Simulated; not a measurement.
# Is the response still linear at 0.3 V/Å? 1T-MgBr2 5 layers, AA

The dipole of a slab grows in proportion to a weak field along its normal. Does the weak-field slope carry to a strong field?

**Method.** Plane waves with PAW datasets (the program's set soft_2), PBE-D3(BJ); atoms held at their relaxed places, 18 Å of vacuum, dipole correction, cell area 12.64 Å², 12×12 k-points, smearing 0.02585 eV. Without field the slab has a gap of 4.50 eV.

| run | field (V/Å) | dipole (e·Å) |
| --- | --- | --- |
| run 1 | −0.10 | −0.15146 |
| run 2 | 0.00 | 0.00000 |
| run 3 | 0.10 | 0.15146 |
| run 4 | 0.30 | ? |

Q: Estimate the withheld value from the rows shown.

A least-squares line through the 3 rows shown has slope 1.514600 and intercept 0.000000; no row lies more than 0.00001 e·Å off it. A perfect conductor with that slope would be 180.95 × 1.51460 / 12.64 = 21.68 Å thick. At 0.30 it gives 1.514600 × 0.30 + 0.000000 = 0.45438 e·Å, beyond the rows fitted. Rounding and scatter of the rows alone allow about ±0.00001 e·Å there.

The run itself gives 0.45452 e·Å: a miss of +0.00014 e·Å. That is under 1 % of the induced dipole, so the response is still linear.

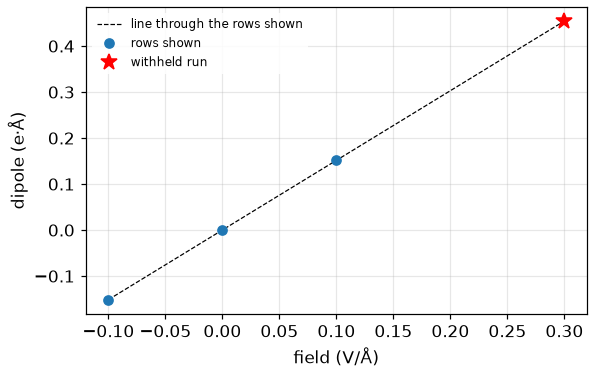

The fit and the withheld run.

Caveats: Ions are held, so this is the electronic response. Of the series that stay linear within 1 %, this collection keeps about one in seven, and it keeps all that bend.

Wall times in the study that this comes from, which may hold more runs than are used here (PBE-D3(BJ), MgBr2, 15 atoms, k-mesh 12×12×1, cutoff 420 eV), all on 4 threads of Arm Neoverse V1, shared host:

| run | runs | wall time |
| --- | --- | --- |
| cell relaxation | 1 | 5.1 min |
| SCF, bands and DOS | 1 | 74 s |
| SCF and bands | 4 | 74 to 79 s each |
